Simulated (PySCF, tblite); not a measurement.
# C₅H₁₂GeSi: geometry, infrared bands and NMR shifts

Wanted: the infrared bands and NMR shifts of C₅H₁₂GeSi (`C#C[C@H](C)[SiH2][GeH2][CH3]`), by calculation.

Computed with tblite 0.8.0 and PySCF 2.14.0, with density-fitted response routines of our own, on a single molecule in the gas phase. Atoms count from 0, in the outputs and in this text.

**1. Starting geometry**

19 atoms, charge 0, multiplicity 1; geometry from: force field or distance geometry start.

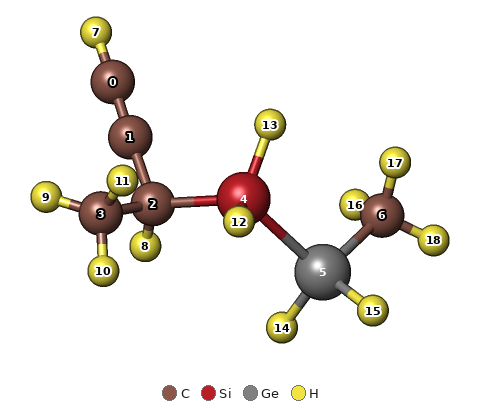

The starting geometry (carbon brown, silicon red, germanium grey, hydrogen yellow), atoms numbered; sticks join atoms by distance.

**2. Relaxing the molecule with GFN2-xTB**

The job: settings as JSON, then the geometry in Å.

```
{"job": {"kind": "relax", "xc": "GFN2-xTB", "basis": "xTB"}, "charge": 0, "multiplicity": 1}
C     -1.948200     2.584300    -0.504500
C     -1.654200     1.417800    -0.578000
C     -1.288400    -0.008700    -0.636600
C     -2.600000    -0.760500    -0.384200
Si    -0.103000    -0.506300     0.682200
Ge     1.966700    -1.062400    -0.179300
C      3.218600     0.391600     0.117400
H     -2.224700     3.633800    -0.449800
H     -0.932600    -0.180300    -1.662100
H     -3.454700    -0.260300    -0.862800
H     -2.455600    -1.808600    -0.758300
H     -2.722300    -0.805500     0.728500
H     -0.675000    -1.674400     1.371900
H      0.051800     0.575400     1.679500
H      1.855500    -1.334200    -1.677200
H      2.519800    -2.335000     0.555800
H      3.136200     1.179600    -0.671900
H      3.031500     0.888100     1.102100
H      4.268900     0.074800     0.135100
```

Command:

```bash
$ OMP_NUM_THREADS=1 python probes_run.py task.json out
```

The driver reads the jobs from task.json and runs them one after another.

The program printed:

```text
step      E/eV     max force
  0    -554.51916    2.568
  1    -554.70941    0.703
  2    -554.74909    1.677
  3    -554.74604    2.370
  4    -554.78328    0.338
  5    -554.79804    0.298
  6    -554.82342    0.734
  7    -554.83628    0.520
  8    -554.84947    0.277
  9    -554.85937    0.289
 10    -554.86892    0.392
 11    -554.87699    0.284
 12    -554.88417    0.193
 13    -554.89015    0.189
 14    -554.89518    0.214
 15    -554.89949    0.202
 16    -554.90331    0.130
 17    -554.90660    0.143
 18    -554.90969    0.156
 19    -554.91293    0.223
 20    -554.91624    0.226
 21    -554.91918    0.138
 22    -554.92152    0.108
 23    -554.92345    0.135
 24    -554.92527    0.151
 25    -554.92680    0.115
 26    -554.92786    0.089
 27    -554.92874    0.077
 28    -554.92983    0.106
 29    -554.93122    0.140
 30    -554.93277    0.123
 31    -554.93435    0.091
 32    -554.93596    0.108
 33    -554.93768    0.112
 34    -554.93950    0.098
 35    -554.94128    0.088
 36    -554.94288    0.101
 37    -554.94448    0.110
 38    -554.94594    0.093
 39    -554.94692    0.068
 40    -554.94760    0.056
 41    -554.94826    0.077
 42    -554.94900    0.081
 43    -554.94976    0.061
 44    -554.95032    0.033
 45    -554.95046    0.034
 46    -554.95073    0.038
 47    -554.95094    0.038
 48    -554.95122    0.038
 49    -554.95148    0.038
 50    -554.95179    0.043
 51    -554.95211    0.046
 52    -554.95242    0.053
 53    -554.95267    0.039
 54    -554.95286    0.036
 55    -554.95306    0.038
 56    -554.95334    0.056
 57    -554.95374    0.072
 58    -554.95424    0.060
 59    -554.95474    0.046
 60    -554.95520    0.046
 61    -554.95569    0.067
 62    -554.95616    0.078
 63    -554.95670    0.066
 64    -554.95719    0.041
 65    -554.95758    0.074
 66    -554.95797    0.091
 67    -554.95847    0.075
 68    -554.95882    0.047
 69    -554.95905    0.032
 70    -554.95924    0.039
 71    -554.95945    0.043
 72    -554.95965    0.033
 73    -554.95980    0.046
 74    -554.95993    0.029
 75    -554.96013    0.029
 76    -554.96039    0.037
 77    -554.96059    0.033
 78    -554.96084    0.034
 79    -554.96107    0.032
 80    -554.96130    0.035
 81    -554.96147    0.030
 82    -554.96160    0.024
 83    -554.96175    0.030
 84    -554.96198    0.047
 85    -554.96234    0.062
 86    -554.96273    0.053
 87    -554.96299    0.032
 88    -554.96310    0.026
 89    -554.96321    0.034
 90    -554.96334    0.033
 91    -554.96365    0.023
 92    -554.96376    0.025
 93    -554.96391    0.026
 94    -554.96406    0.025
 95    -554.96427    0.026
 96    -554.96442    0.024
 97    -554.96451    0.023
 98    -554.96460    0.023
 99    -554.96474    0.031
100    -554.96496    0.045
101    -554.96528    0.057
102    -554.96566    0.046
103    -554.96586    0.030
104    -554.96601    0.036
105    -554.96630    0.046
106    -554.96661    0.071
107    -554.96682    0.164
108    -554.96707    0.077
109    -554.96732    0.092
110    -554.96775    0.033
111    -554.96851    0.062
112    -554.96944    0.074
113    -554.96988    0.043
114    -554.97012    0.044
115    -554.97036    0.043
116    -554.97074    0.059
117    -554.97134    0.102
118    -554.97212    0.092
119    -554.97290    0.100
120    -554.97380    0.090
121    -554.97496    0.134
122    -554.97698    0.166
123    -554.97902    0.147
124    -554.98158    0.230
125    -554.98311    0.143
126    -554.98590    0.284
127    -554.98815    0.111
128    -554.99228    0.165
129    -554.99714    0.122
130    -554.99959    0.176
131    -555.00225    0.128
132    -555.00405    0.082
133    -555.00606    0.113
134    -555.00870    0.127
135    -555.01191    0.138
136    -555.01517    0.125
137    -555.01731    0.110
138    -555.01854    0.114
139    -555.01947    0.113
140    -555.02029    0.055
141    -555.02108    0.048
142    -555.02179    0.061
143    -555.02227    0.067
144    -555.02266    0.056
145    -555.02298    0.062
146    -555.02330    0.045
147    -555.02362    0.052
148    -555.02390    0.033
149    -555.02412    0.040
150    -555.02429    0.028
151    -555.02446    0.032
152    -555.02469    0.034
153    -555.02499    0.037
154    -555.02530    0.051
155    -555.02557    0.036
156    -555.02579    0.058
157    -555.02599    0.029
158    -555.02619    0.034
159    -555.02643    0.045
160    -555.02657    0.031
161    -555.02667    0.028
162    -555.02673    0.018
163    -555.02677    0.021
164    -555.02681    0.026
165    -555.02686    0.027
166    -555.02690    0.027
167    -555.02695    0.027
168    -555.02701    0.023
169    -555.02707    0.017
170    -555.02713    0.017
171    -555.02719    0.016
172    -555.02723    0.018
173    -555.02728    0.022
174    -555.02734    0.017
175    -555.02739    0.016
176    -555.02744    0.013
177    -555.02748    0.018
178    -555.02751    0.013
179    -555.02754    0.009
```

The steps of the relaxation: (not every step is listed) (the energy doesn't fall at every step)

| step | energy from step 0 (eV) | largest force (eV/Å) |
| --- | --- | --- |
| 0 | 0.0000 | 2.5676 |
| 1 | -0.1902 | 0.7026 |
| 2 | -0.2299 | 1.6768 |
| 3 | -0.2269 | 2.3702 |
| 4 | -0.2641 | 0.3376 |
| 5 | -0.2789 | 0.2976 |
| 6 | -0.3043 | 0.7336 |
| 7 | -0.3171 | 0.5201 |
| 8 | -0.3303 | 0.2768 |
| 24 | -0.4061 | 0.1509 |
| 40 | -0.4284 | 0.0560 |
| 56 | -0.4342 | 0.0564 |
| 72 | -0.4405 | 0.0333 |
| 88 | -0.4439 | 0.0259 |
| 104 | -0.4468 | 0.0361 |
| 120 | -0.4546 | 0.0903 |
| 136 | -0.4960 | 0.1254 |
| 152 | -0.5055 | 0.0339 |
| 168 | -0.5078 | 0.0226 |
| 174 | -0.5082 | 0.0171 |
| 175 | -0.5082 | 0.0157 |
| 176 | -0.5083 | 0.0134 |
| 177 | -0.5083 | 0.0181 |
| 178 | -0.5083 | 0.0126 |
| 179 | -0.5084 | 0.0093 |

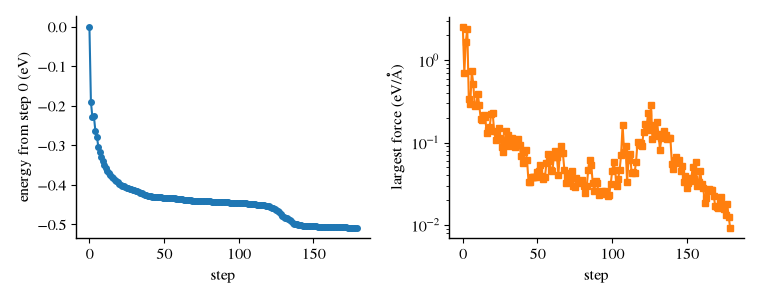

Energy and largest force along the relaxation.

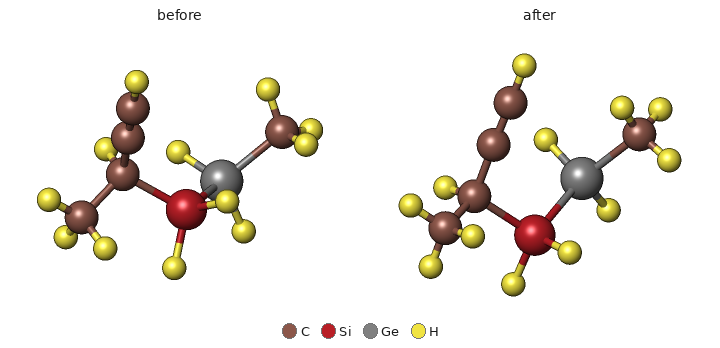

The geometry before (left) and after (right).

Distances of close pairs at the start and the end, largest changes first:

| bond | before (Å) | after (Å) | change (Å) |
| --- | --- | --- | --- |
| C2–Si4 | 1.842 | 1.920 | +0.078 |
| Ge5–H15 | 1.570 | 1.514 | -0.057 |
| C0–H7 | 1.087 | 1.049 | -0.038 |
| C3–H10 | 1.122 | 1.088 | -0.035 |
| C3–H11 | 1.120 | 1.088 | -0.033 |
| C6–H16 | 1.118 | 1.087 | -0.031 |
| C6–H17 | 1.119 | 1.087 | -0.031 |
| Si4–Ge5 | 2.310 | 2.341 | +0.031 |

The end geometry stands in the next job.

**3. Harmonic vibrations with GFN2-xTB**

The job: settings as JSON, then the geometry in Å.

```
{"job": {"kind": "ir", "xc": "GFN2-xTB", "basis": "xTB"}, "charge": 0, "multiplicity": 1}
C     -0.740542     2.128352    -1.042850
C     -1.072183     0.993092    -0.851140
C     -1.462164    -0.371618    -0.584423
C     -2.876012    -0.427692    -0.009796
Si    -0.163995    -1.158721     0.590919
Ge     1.979074    -0.786674    -0.273975
C      2.821256     0.897767     0.308598
H     -0.470312     3.124714    -1.229005
H     -1.447212    -0.913774    -1.538056
H     -3.594704     0.008349    -0.702492
H     -3.162510    -1.458858     0.183590
H     -2.927817     0.125562     0.925102
H     -0.499063    -2.583105     0.724842
H     -0.313771    -0.543533     1.916015
H      2.043001    -0.811886    -1.784164
H      2.934588    -1.900078     0.097910
H      2.221524     1.747338    -0.007595
H      2.902380     0.929592     1.392542
H      3.818658     1.010423    -0.108319
```

The program printed:

```text
mode    cm-1     km/mol
  1      17.1      0.57
  2      37.6      0.45
  3      67.6      0.40
  4     109.0      1.29
  5     131.2      0.92
  6     149.2      0.94
  7     184.3      0.09
  8     209.5      0.20
  9     230.2      0.49
 10     323.2     33.42
 11     356.6      3.19
 12     388.0      8.64
 13     433.1     19.36
 14     463.8     14.46
 15     563.0     13.49
 16     577.8     22.73
 17     586.0     79.63
 18     611.4     36.83
 19     625.1    298.16
 20     660.4     34.99
 21     683.0    182.56
 22     705.3     92.94
 23     774.2    374.99
 24     819.9     61.90
 25     833.1    104.11
 26     877.9    181.79
 27     916.5     22.19
 28     994.4     16.78
 29    1093.7      3.50
 30    1098.7      5.51
 31    1186.6      8.69
 32    1272.5      0.68
 33    1328.7      2.53
 34    1413.3      0.71
 35    1465.7      0.34
 36    1468.2      0.06
 37    1498.7      1.35
 38    1507.2      4.84
 39    1880.2    398.24
 40    1944.1    577.70
 41    2199.6    383.21
 42    2209.6    260.98
 43    2277.4     25.57
 44    2894.3     38.18
 45    3009.0     31.89
 46    3013.2     43.53
 47    3014.4     22.31
 48    3017.4     20.42
 49    3031.5     39.69
 50    3038.3     24.37
 51    3393.8      1.97
```

Which atoms move in the most intense modes:

| cm⁻¹ | km/mol | atoms |
| --- | --- | --- |
| 625 | 298.2 | H15 41 %, H14 21 % |
| 683 | 182.6 | H13 44 %, H12 15 % |
| 774 | 375.0 | H12 40 %, H13 39 % |
| 878 | 181.8 | H15 48 %, H14 47 % |
| 1880 | 398.2 | H15 57 %, H14 42 % |
| 1944 | 577.7 | H14 56 %, H15 42 % |
| 2200 | 383.2 | H12 91 % |
| 2210 | 261.0 | H13 91 % |

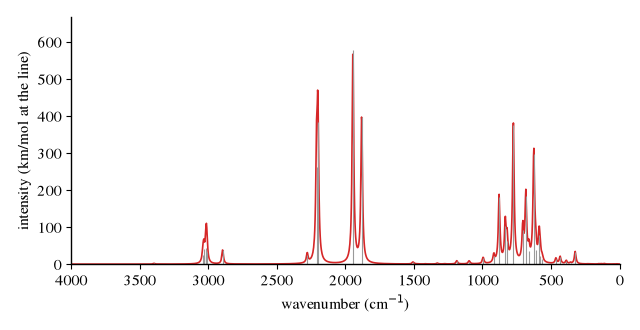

The infrared spectrum from these modes, unscaled. Lines are broadened to a width of 14 cm⁻¹ (Lorentzian).

**4. Shielding tensors: PBE0/pcSseg-1**

The job, as its differences from that of step 3:

```diff
@@ -1,2 +1,2 @@
-{"job": {"kind": "ir", "xc": "GFN2-xTB", "basis": "xTB"}, "charge": 0, "multiplicity": 1}
+{"job": {"kind": "nmr", "xc": "PBE0", "basis": "pcSseg-1"}, "charge": 0, "multiplicity": 1}
 C     -0.740542     2.128352    -1.042850
```

Level: GIAO PBE0/pcSseg-1 NMR shielding, non-relativistic, gas phase.

The program printed:

```text
coarse grid: 69392 points
cycle   1  E = -2563.2079793562  dE = -1.698e-01  |g| = 9.398e-01  |ddm| = 4.029e+00
cycle   2  E = -2563.1831502555  dE =  2.483e-02  |g| = 9.432e-01  |ddm| = 1.205e+00
cycle   3  E = -2563.2967772149  dE = -1.136e-01  |g| = 9.679e-02  |ddm| = 7.033e-01
cycle   4  E = -2563.2984852387  dE = -1.708e-03  |g| = 3.047e-02  |ddm| = 1.124e-01
cycle   5  E = -2563.2987217720  dE = -2.365e-04  |g| = 1.004e-02  |ddm| = 3.330e-02
cycle   6  E = -2563.2987409724  dE = -1.920e-05  |g| = 4.614e-03  |ddm| = 1.045e-02
cycle   7  E = -2563.2987461623  dE = -5.190e-06  |g| = 8.303e-04  |ddm| = 3.776e-03
final grid: 145472 points
cycle   8  E = -2563.2987502789  dE =  1.915e-07  |g| = 1.330e-03  |ddm| = 3.410e-03
cycle   9  E = -2563.2987490164  dE =  1.263e-06  |g| = 2.633e-03  |ddm| = 2.948e-03
cycle  10  E = -2563.2987506874  dE = -1.671e-06  |g| = 3.180e-04  |ddm| = 1.932e-03
cycle  11  E = -2563.2987507094  dE = -2.199e-08  |g| = 2.747e-05  |ddm| = 2.641e-04
cycle  12  E = -2563.2987507096  dE = -2.046e-10  |g| = 3.763e-06  |ddm| = 4.480e-05
converged SCF energy = -2563.2987507096

GIAO shielding tensors (ppm)
atom      isotropic    diamagn.    paramagn.     s11        s22        s33       span
  0 C      111.392     259.691    -148.298     41.919     46.230    246.027    204.108
  1 C       93.761     267.080    -173.319    -12.589     -0.371    294.242    306.831
  2 C      175.515     247.763     -72.248    164.051    177.756    184.738     20.687
  3 C      165.301     243.788     -78.487    152.013    156.579    187.312     35.300
  4 Si     401.264     880.813    -479.549    358.340    389.689    455.762     97.422
  5 Ge    1598.470    2758.360   -1159.890   1537.437   1558.081   1699.891    162.455
  6 C      192.615     251.965     -59.350    189.668    190.889    197.288      7.620
  7 H       30.179      35.420      -5.241     24.334     25.889     40.315     15.981
  8 H       29.639      30.007      -0.368     25.813     28.082     35.023      9.210
  9 H       29.897      26.945       2.952     25.033     27.423     37.235     12.202
 10 H       30.493      27.780       2.713     25.441     28.428     37.609     12.169
 11 H       30.371      28.508       1.864     26.472     28.994     35.648      9.177
 12 H       27.626      29.580      -1.954     23.202     26.198     33.476     10.273
 13 H       27.777      29.917      -2.140     24.327     26.770     32.233      7.906
 14 H       27.982      31.078      -3.096     21.833     22.877     39.236     17.403
 15 H       28.112      30.062      -1.950     21.112     22.758     40.465     19.352
 16 H       31.129      33.324      -2.195     24.738     30.144     38.505     13.766
 17 H       31.416      30.888       0.528     26.298     28.356     39.595     13.297
 18 H       31.246      28.614       2.632     25.564     27.658     40.514     14.950
```

Wall time 40 s (1 thread of Arm Neoverse V1, shared host); peak memory 0.88 GiB.

Shifts follow as δ = σ(reference) − σ, with reference shieldings (ppm) from runs at the same level and on the same kind of geometry: 1H TMS 31.72, 13C TMS 186.9, 29Si TMS 349.2, 73Ge GeMe4 1331. The references are single molecules in the gas phase. Atoms listed in one row are averaged.

| atoms | environment | σ (ppm) | δ (ppm) |
| --- | --- | --- | --- |
| C1 | alkyne carbon | 93.8 | 93.2 |
| C0 | terminal alkyne carbon | 111.4 | 75.5 |
| C3 | methyl carbon | 165.3 | 21.6 |
| C2 | propargylic sp3 CH bonded to Si | 175.5 | 11.4 |
| C6 | methyl carbon bonded to Ge | 192.6 | -5.7 |
| H12 | hydrogen on a silicon bonded to C, Ge | 27.63 | 4.09 |
| H13 | hydrogen on a silicon bonded to C, Ge | 27.78 | 3.94 |
| H14 | hydrogen on a germanium bonded to C, Si | 27.98 | 3.73 |
| H15 | hydrogen on a germanium bonded to C, Si | 28.11 | 3.61 |
| H8 | hydrogen on a propargylic sp3 CH bonded to Si | 29.64 | 2.08 |
| H7 | hydrogen on a terminal alkyne carbon | 30.18 | 1.54 |
| H9, H10, H11 | hydrogen on a methyl carbon | 30.25 | 1.46 |
| H16, H17, H18 | hydrogen on a methyl carbon bonded to Ge | 31.26 | 0.45 |
| Si4 | silicon bonded to C, Ge, 2 H | 401.3 | -52.1 |
| Ge5 | germanium bonded to C, Si, 2 H | 1598 | -268 |

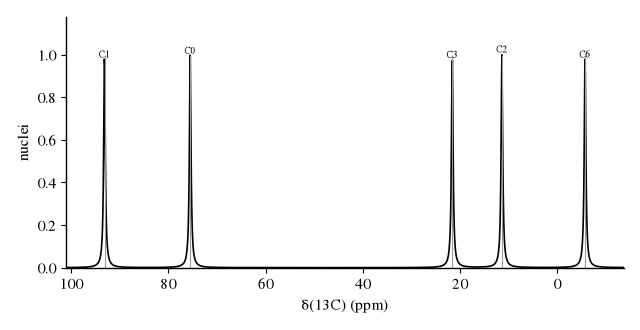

13C lines at the computed shifts, without couplings. Lines are broadened to a width of 0.40 ppm (Lorentzian).

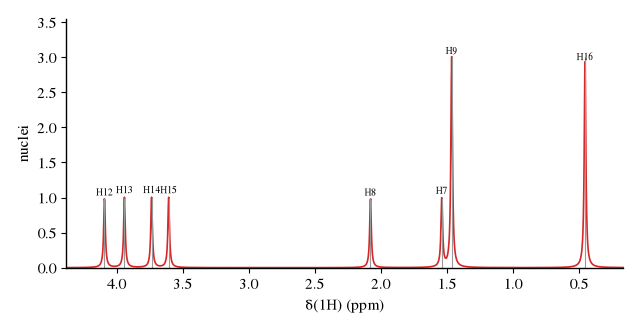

1H lines at the computed shifts, without couplings. Lines are broadened to a width of 0.01 ppm (Lorentzian).

The run also stored atomic charges by several schemes (e):

| atoms | Mulliken | IAO | Hirshfeld | ESP fit |
| --- | --- | --- | --- | --- |
| C0 | -0.40 | -0.27 | -0.12 | -0.41 |
| C1 | 0.27 | -0.03 | -0.04 | -0.14 |
| C2 | -0.56 | -0.37 | -0.09 | 0.30 |
| C3 | -0.21 | -0.40 | -0.11 | -0.42 |
| Si4 | 0.58 | 0.48 | 0.25 | 0.01 |
| Ge5 | -0.06 | 0.35 | 0.24 | 0.40 |
| C6 | -0.54 | -0.66 | -0.20 | -0.43 |

ESP fit charges:

C0 -0.41; C1 -0.14; C2 0.30; C3 -0.42; Si4 0.01; Ge5 0.40; C6 -0.43; H7 0.30; H8 0.03; H9 0.12; H10 0.11; H11 0.13; H12 -0.06; H13 -0.02; H14 -0.12; H15 -0.13; H16 0.11; H17 0.10; H18 0.12

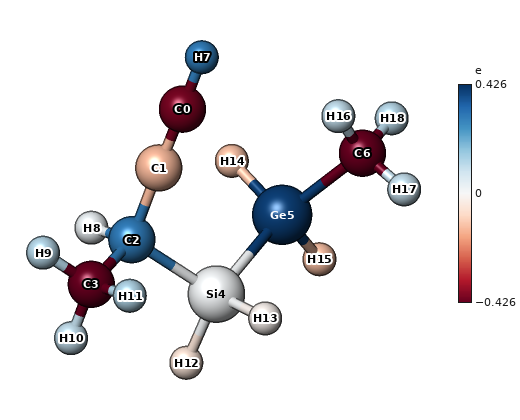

ESP fit charges, as colours on the atoms.

Mayer bond orders: C0–C1 2.53, C1–C2 0.98, C2–C3 1.04, C2–Si4 0.84, Si4–Ge5 0.90, Ge5–C6 0.99.

**5. What came out**

| quantity | value |
| --- | --- |
| strongest single infrared mode (GFN2-xTB) | 1944 cm⁻¹, 578 km/mol |
| zero-point energy (GFN2-xTB) | 88.0 kcal/mol |
| 13C shifts against TMS (PBE0/pcSseg-1) | 93.2, 75.5, 21.6, 11.4, -5.7 ppm |
| 1H shifts against TMS (PBE0/pcSseg-1, means over atoms taken as alike) | 4.09, 3.94, 3.73, 3.61, 2.08, 1.54, 1.46, 0.45 ppm |
| 29Si shifts against TMS (PBE0/pcSseg-1) | -52.1 ppm |
| 73Ge shifts against GeMe4 (PBE0/pcSseg-1) | -268 ppm |

**Reading.** Over 179 steps the energy fell by 0.508 eV; of the close pairs, C2–Si4 changed most, 1.842 to 1.920 Å. No mode is imaginary among the 51: a minimum at this level. The strongest single mode, at 1944 cm⁻¹, moves mainly H14 and H15. Unscaled tight-binding wavenumbers are off by several per cent, some by more. Its intensities can rank the bands wrongly. At PBE0/pcSseg-1: The widest tensor belongs to C1: span 307 ppm, with a paramagnetic part of -173 ppm. Spin-orbit coupling is left out, which matters for shieldings and couplings at and beside the heavy atoms.
